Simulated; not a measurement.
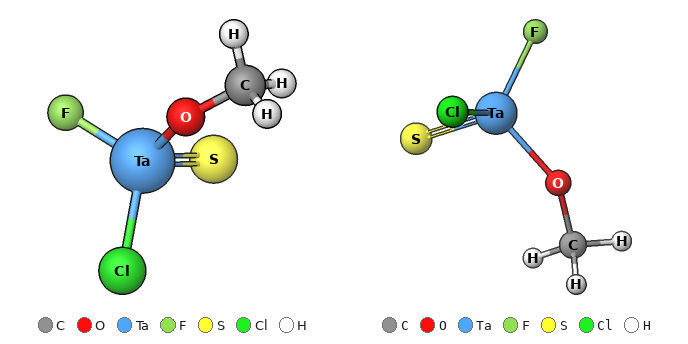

Figure made from data computed with an electronic-structure code.

The same structure drawn twice, from different directions.

The species is neutral and a spin singlet.

Question: What is the molecular formula?

Answer: CH₃ClFOSTa, 9 atoms: 1 carbon, 3 hydrogen, 1 chlorine, 1 fluorine, 1 oxygen, 1 sulfur and 1 tantalum.

Question: What is the point group of this geometry?

Answer: C1.

Question: How many atoms are distinct by symmetry?

Answer: 9: 1 C, 1 O, 1 Ta, 1 F, 1 S, 1 Cl, 1 H, 1 H, 1 H.

Question: Write the SMILES.

Answer: C[O][Ta@@]([F])(=[S])[Cl]

Question: Count the bonded pairs by element.

Answer: 3 C–H, 1 C–O, 1 O–Ta, 1 F–Ta, 1 S–Ta, 1 Cl–Ta.

The run behind this (9 atoms in its input) took 52 s on 2 threads of AMD EPYC 7R13. The host was shared with other jobs. The program was a development build.
